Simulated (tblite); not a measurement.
## Run report: C$_{4}$H$_{7}$FOS, saddle-point search

The run: saddle-point search of C$_{4}$H$_{7}$FOS. Method and program: GFN2-xTB saddle search (eigenvector following) and harmonic vibrations, gas phase (tblite 0.8.0).

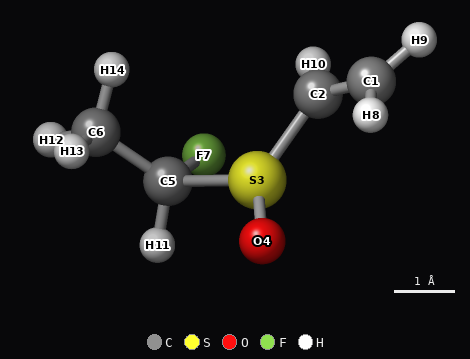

Fig. 1: The starting structure (ball-and-stick view, seen at a tilt; atoms are numbered from 1 in the order of the input).

### The input
```
{"job": {"xc": "GFN2-xTB", "basis": "xTB", "kind": "saddle"}, "charge": 0, "multiplicity": 1}
C      2.863672    -0.010186     0.531770
C      1.588383     0.332170     0.591805
S      0.485535     0.251680    -0.795401
O      0.959166    -0.265708    -2.096422
C     -1.422169     0.443414    -0.482830
C     -2.161603    -0.701780     0.156181
F     -1.426234     1.541700     0.302991
H      3.242525    -0.591699    -0.290295
H      3.573256     0.330183     1.266136
H      1.102513     0.904829     1.359581
H     -1.760779     0.710683    -1.485273
H     -3.218707    -0.453208     0.251422
H     -2.063368    -1.592176    -0.459069
H     -1.762190    -0.899903     1.149403
```

The first line tells a small driver script what to run in tblite; the rest is the geometry in Å.

Machine: 1 CPU thread, shared host.

Launch command:
```bash
OMP_NUM_THREADS=1 python <driver script> task.json out
```

### The program's output
```
step      E/eV     max force
  0    -654.33945   4.1804
  1    -654.19968   3.9029
  2    -653.91919   3.4400
  3    -653.77712   2.4200
  4    -653.77333   1.5499
  5    -653.81161   0.4481
  6    -653.87884   0.3040
  7    -653.92906   0.3287
  8    -653.94745   0.3184
  9    -653.95289   0.4341
 10    -653.95032   0.5870
 11    -653.95798   0.1496
 12    -653.95877   0.1100
 13    -653.95943   0.1066
 14    -653.95994   0.0713
 15    -653.96041   0.1011
 16    -653.96137   0.0661
 17    -653.96173   0.0242
 18    -653.96194   0.0386
 19    -653.96206   0.0122
 20    -653.96203   0.0518
 21    -653.96211   0.0064
 22    -653.96212   0.0000
lowest wavenumbers (cm-1): -822.2 25.0 96.6 134.7 187.9 205.6
```

### Trajectory as extended XYZ (Å, eV, eV/Å), 12 frames, from step=0 to step=22
```
14
Properties=species:S:1:pos:R:3:forces:R:3 step=0 energy=-654.33945
C     2.8637   -0.0102    0.5318    0.0080  -0.0050  -0.0030
C     1.5884    0.3322    0.5918   -0.2290  -1.2930   0.2730
S     0.4855    0.2517   -0.7954    0.5770   4.0000  -1.0690
O     0.9592   -0.2657   -2.0964   -0.2620  -1.5310   0.5180
C    -1.4222    0.4434   -0.4828   -0.0780  -1.1760   0.2880
C    -2.1616   -0.7018    0.1562   -0.0030   0.0050  -0.0070
F    -1.4262    1.5417    0.3030   -0.0060  -0.0040   0.0010
H     3.2425   -0.5917   -0.2903    0.0020  -0.0090  -0.0020
H     3.5733    0.3302    1.2661   -0.0060   0.0070  -0.0020
H     1.1025    0.9048    1.3596    0.0090   0.0090   0.0050
H    -1.7608    0.7107   -1.4853   -0.0020   0.0100  -0.0010
H    -3.2187   -0.4532    0.2514   -0.0050  -0.0160   0.0080
H    -2.0634   -1.5922   -0.4591    0.0010   0.0050   0.0000
H    -1.7622   -0.8999    1.1494   -0.0070  -0.0020  -0.0100
14
Properties=species:S:1:pos:R:3:forces:R:3 step=2 energy=-653.91919
C     2.9486    0.0016    0.5160   -0.3030   0.0820   0.1370
C     1.6438    0.2173    0.6570    0.1270  -0.7090   0.1200
S     0.4765    0.1792   -0.6674    0.5330   2.9490  -1.6890
O     0.8672   -0.1476   -2.0831   -0.2690  -1.1030   1.1260
C    -1.4311    0.4106   -0.4835    0.0240  -0.4260  -0.0190
C    -2.2220   -0.6891    0.1479   -0.0030  -0.0670  -0.0140
F    -1.5240    1.5450    0.2541    0.0480  -0.0930  -0.1000
H     3.3262   -0.5800   -0.3049    0.0280   0.0660  -0.0450
H     3.6663    0.4706    1.1763   -0.1730  -0.2340  -0.0240
H     1.1282    0.7938    1.4057    0.2200  -0.1250   0.1670
H    -1.6329    0.6480   -1.5403   -0.1310  -0.1060   0.3040
H    -3.2707   -0.3983    0.2066   -0.0090  -0.0460  -0.0160
H    -2.1247   -1.5937   -0.4406   -0.0400  -0.1050  -0.0040
H    -1.8515   -0.8572    1.1562   -0.0520  -0.0830   0.0590
14
Properties=species:S:1:pos:R:3:forces:R:3 step=4 energy=-653.77333
C     2.9885    0.0647    0.4825   -0.4650   0.0060  -0.0590
C     1.6766    0.2003    0.6800    0.0710  -0.1240  -0.0080
S     0.4704    0.0672   -0.6053    0.2320   1.4430  -0.5160
O     0.8498   -0.2813   -2.0048    0.0040  -0.6700   0.2550
C    -1.4169    0.4093   -0.4699    0.1490  -0.1640  -0.0200
C    -2.2680   -0.6666    0.1294    0.0230  -0.0560  -0.0110
F    -1.5252    1.5565    0.2331    0.0320   0.0180   0.0560
H     3.3880   -0.4286   -0.3896   -0.1350   0.1620   0.0410
H     3.6880    0.5484    1.1401   -0.0220  -0.2580   0.1980
H     1.1518    0.6618    1.5047    0.2900  -0.1090  -0.0720
H    -1.5657    0.6301   -1.5338   -0.1980  -0.0790   0.1050
H    -3.3007   -0.3134    0.1947    0.1090  -0.0610  -0.0250
H    -2.2238   -1.5541   -0.4936   -0.0210  -0.0510   0.0470
H    -1.9129   -0.8943    1.1326   -0.0700  -0.0570   0.0080
14
Properties=species:S:1:pos:R:3:forces:R:3 step=6 energy=-653.87884
C     2.9420    0.0924    0.4777   -0.1960   0.0340  -0.0300
C     1.6319    0.2317    0.6601    0.1040   0.1560  -0.0380
S     0.4625    0.0398   -0.6363   -0.0110   0.2440  -0.1810
O     0.8615   -0.3980   -2.0062    0.0290  -0.1800   0.1170
C    -1.3937    0.4380   -0.4828    0.1070   0.0190  -0.0660
C    -2.2177   -0.6516    0.1388    0.0350  -0.0420   0.0080
F    -1.4973    1.5896    0.2152    0.0190   0.0100   0.0470
H     3.3454   -0.3141   -0.4379   -0.1160   0.1550   0.1180
H     3.6369    0.4548    1.2159   -0.0680  -0.2640   0.0780
H     1.1059    0.6123    1.5226    0.1760  -0.0430  -0.1370
H    -1.6040    0.6409   -1.5389   -0.1190  -0.0200   0.0620
H    -3.2480   -0.3061    0.2421    0.0600  -0.0280  -0.0210
H    -2.1941   -1.5322   -0.4962    0.0130  -0.0180   0.0460
H    -1.8315   -0.8974    1.1259   -0.0360  -0.0220  -0.0020
14
Properties=species:S:1:pos:R:3:forces:R:3 step=8 energy=-653.94745
C     2.8917    0.1016    0.4967   -0.3060   0.0670  -0.0570
C     1.5833    0.3144    0.5941    0.2620  -0.0540  -0.0610
S     0.4513    0.0160   -0.7083    0.0480   0.1330  -0.1290
O     0.8387   -0.5760   -2.0257   -0.0410   0.0060   0.1720
C    -1.3729    0.4743   -0.4729   -0.0500   0.0500  -0.0570
C    -2.1598   -0.6571    0.1309   -0.0170   0.0020   0.0180
F    -1.4020    1.5752    0.3165    0.0350  -0.1210  -0.0980
H     3.3264   -0.3090   -0.3965   -0.0300   0.0010   0.0140
H     3.5496    0.3738    1.2979    0.0230  -0.0510   0.1040
H     1.0428    0.7293    1.4257    0.0370  -0.0040  -0.0520
H    -1.6837    0.7511   -1.4907    0.0150  -0.0280   0.1790
H    -3.1932   -0.3403    0.2816    0.0550  -0.0350  -0.0180
H    -2.1366   -1.5099   -0.5420    0.0010   0.0080   0.0310
H    -1.7356   -0.9435    1.0928   -0.0330   0.0260  -0.0460
14
Properties=species:S:1:pos:R:3:forces:R:3 step=10 energy=-653.95032
C     2.8613    0.0466    0.5074   -0.4730   0.0570  -0.3430
C     1.5640    0.3249    0.5750    0.2250  -0.0160  -0.0620
S     0.4390    0.0618   -0.7376    0.0120  -0.0660   0.0640
O     0.8405   -0.4677   -2.0727    0.0090   0.0240  -0.0200
C    -1.3861    0.4964   -0.4845   -0.0220  -0.0240  -0.0280
C    -2.1129   -0.6572    0.1542   -0.0690  -0.0780  -0.0550
F    -1.4306    1.6030    0.2902   -0.0050  -0.0230  -0.0170
H     3.2932   -0.3658   -0.3849   -0.0010  -0.0200  -0.0280
H     3.5084    0.2792    1.3157    0.2440   0.0240   0.3880
H     1.0236    0.7450    1.4021    0.0180   0.0090   0.0010
H    -1.7297    0.7512   -1.4926    0.0130  -0.0220   0.0390
H    -3.1808   -0.4307    0.2211    0.1440  -0.0410   0.0120
H    -1.9709   -1.5568   -0.4488   -0.0380   0.1810   0.1030
H    -1.7192   -0.8298    1.1555   -0.0590  -0.0060  -0.0540
14
Properties=species:S:1:pos:R:3:forces:R:3 step=12 energy=-653.95877
C     2.8491    0.0357    0.5113   -0.0500   0.0140  -0.0970
C     1.5518    0.2932    0.5777   -0.0010   0.0050  -0.0050
S     0.4454    0.1013   -0.7640    0.0190  -0.0320  -0.0530
O     0.8790   -0.3397   -2.1238   -0.0230   0.0250   0.0770
C    -1.3921    0.4817   -0.5176   -0.0100   0.0160   0.0010
C    -2.0933   -0.6460    0.1912    0.0080   0.0120  -0.0010
F    -1.4793    1.6348    0.1857    0.0000  -0.0370  -0.0250
H     3.3006   -0.3216   -0.3960   -0.0060   0.0020   0.0040
H     3.4820    0.2008    1.3599    0.0450  -0.0120   0.0890
H     1.0001    0.6598    1.4233    0.0020  -0.0020  -0.0120
H    -1.7388    0.6601   -1.5405    0.0070  -0.0030   0.0300
H    -3.1531   -0.4123    0.2894    0.0100   0.0000  -0.0020
H    -1.9790   -1.5618   -0.3814    0.0030   0.0100   0.0090
H    -1.6725   -0.7859    1.1849   -0.0030   0.0020  -0.0150
14
Properties=species:S:1:pos:R:3:forces:R:3 step=14 energy=-653.95994
C     2.8383    0.0269    0.5147   -0.0210   0.0050  -0.0680
C     1.5390    0.2746    0.5757   -0.0010   0.0020  -0.0030
S     0.4450    0.1177   -0.7799    0.0150  -0.0130  -0.0290
O     0.8908   -0.2849   -2.1466   -0.0120   0.0140   0.0400
C    -1.3942    0.4802   -0.5327   -0.0010   0.0040  -0.0040
C    -2.0757   -0.6378    0.2090    0.0090   0.0020   0.0000
F    -1.4981    1.6497    0.1399   -0.0010  -0.0120  -0.0070
H     3.3022   -0.2978   -0.3990   -0.0110   0.0020   0.0170
H     3.4596    0.1598    1.3789    0.0270  -0.0050   0.0480
H     0.9778    0.6130    1.4267    0.0010  -0.0040  -0.0050
H    -1.7470    0.6269   -1.5579    0.0020  -0.0020   0.0090
H    -3.1363   -0.4124    0.3123   -0.0070   0.0010   0.0020
H    -1.9573   -1.5658   -0.3422    0.0010   0.0030   0.0020
H    -1.6440   -0.7501    1.2011   -0.0010   0.0030  -0.0040
14
Properties=species:S:1:pos:R:3:forces:R:3 step=16 energy=-653.96137
C     2.8177    0.0005    0.5187    0.0090  -0.0020  -0.0200
C     1.5147    0.2294    0.5779   -0.0080   0.0060   0.0030
S     0.4448    0.1608   -0.8047    0.0170  -0.0160  -0.0390
O     0.9246   -0.1380   -2.1869   -0.0190   0.0170   0.0610
C    -1.4020    0.4736   -0.5677   -0.0100   0.0100   0.0000
C    -2.0408   -0.6181    0.2488    0.0170   0.0050   0.0020
F    -1.5558    1.6809    0.0287    0.0010  -0.0420  -0.0190
H     3.2978   -0.2537   -0.4093   -0.0150   0.0090   0.0330
H     3.4244    0.0711    1.4028   -0.0040  -0.0050  -0.0100
H     0.9388    0.5003    1.4437    0.0110  -0.0090  -0.0250
H    -1.7596    0.5419   -1.6000    0.0070  -0.0010   0.0310
H    -3.1074   -0.4194    0.3477    0.0060  -0.0010   0.0020
H    -1.8976   -1.5761   -0.2431    0.0010   0.0270   0.0110
H    -1.5996   -0.6532    1.2433   -0.0130   0.0030  -0.0300
14
Properties=species:S:1:pos:R:3:forces:R:3 step=18 energy=-653.96194
C     2.8079   -0.0146    0.5190    0.0080  -0.0020  -0.0150
C     1.5030    0.2030    0.5791   -0.0060   0.0030   0.0060
S     0.4444    0.1846   -0.8136    0.0090  -0.0030  -0.0210
O     0.9422   -0.0560   -2.1999   -0.0120   0.0070   0.0360
C    -1.4066    0.4686   -0.5857   -0.0060   0.0090  -0.0020
C    -2.0234   -0.6052    0.2695    0.0100  -0.0010   0.0020
F    -1.5906    1.6931   -0.0338    0.0030  -0.0290  -0.0120
H     3.2956   -0.2264   -0.4155   -0.0150   0.0060   0.0290
H     3.4085    0.0222    1.4094   -0.0030  -0.0020  -0.0100
H     0.9205    0.4340    1.4518    0.0120  -0.0060  -0.0230
H    -1.7635    0.4929   -1.6198    0.0040   0.0010   0.0200
H    -3.0938   -0.4243    0.3603    0.0030  -0.0020   0.0010
H    -1.8600   -1.5777   -0.1859   -0.0010   0.0200   0.0090
H    -1.5842   -0.5942    1.2650   -0.0080   0.0010  -0.0200
14
Properties=species:S:1:pos:R:3:forces:R:3 step=20 energy=-653.96203
C     2.8033   -0.0217    0.5186    0.0110  -0.0010  -0.0270
C     1.4971    0.1884    0.5792   -0.0060   0.0020   0.0140
S     0.4441    0.1958   -0.8174   -0.0020   0.0020   0.0100
O     0.9502   -0.0157   -2.2044    0.0010   0.0010   0.0000
C    -1.4086    0.4658   -0.5945   -0.0020   0.0070  -0.0040
C    -2.0149   -0.5977    0.2800    0.0050  -0.0050   0.0000
F    -1.6076    1.6980   -0.0658    0.0020  -0.0110  -0.0050
H     3.2957   -0.2087   -0.4194   -0.0250   0.0060   0.0450
H     3.4005   -0.0028    1.4117    0.0010  -0.0020  -0.0080
H     0.9107    0.3963    1.4555    0.0200  -0.0070  -0.0310
H    -1.7647    0.4679   -1.6289    0.0010   0.0010   0.0080
H    -3.0873   -0.4271    0.3650   -0.0040  -0.0020  -0.0010
H    -1.8392   -1.5767   -0.1554   -0.0020   0.0070   0.0040
H    -1.5793   -0.5617    1.2759    0.0000   0.0000  -0.0050
14
Properties=species:S:1:pos:R:3:forces:R:3 step=22 energy=-653.96212
C     2.8027   -0.0236    0.5187    0.0000   0.0000   0.0000
C     1.4970    0.1890    0.5790    0.0000   0.0000   0.0000
S     0.4438    0.1981   -0.8172    0.0000   0.0000   0.0000
O     0.9508   -0.0098   -2.2044    0.0000   0.0000   0.0000
C    -1.4093    0.4659   -0.5951    0.0000   0.0000   0.0000
C    -2.0138   -0.5977    0.2805    0.0000   0.0000   0.0000
F    -1.6102    1.6980   -0.0677    0.0000   0.0000   0.0000
H     3.2933   -0.2130   -0.4180    0.0000   0.0000   0.0000
H     3.4006   -0.0057    1.4110    0.0000   0.0000   0.0000
H     0.9115    0.3981    1.4543    0.0000   0.0000   0.0000
H    -1.7653    0.4665   -1.6292    0.0000   0.0000   0.0000
H    -3.0870   -0.4307    0.3636    0.0000   0.0000   0.0000
H    -1.8345   -1.5769   -0.1523    0.0000   0.0000   0.0000
H    -1.5796   -0.5581    1.2767    0.0000   0.0000   0.0000
```

### Summary

| quantity | value |
| --- | --- |
| outcome | converged |
| total energy | −653.9621 eV |
| point group | C1 |
| wall time | 3.1 s |
| peak memory | 0.2 GiB |

Hardware: one thread of Arm Neoverse V2. The machine was shared with other jobs.
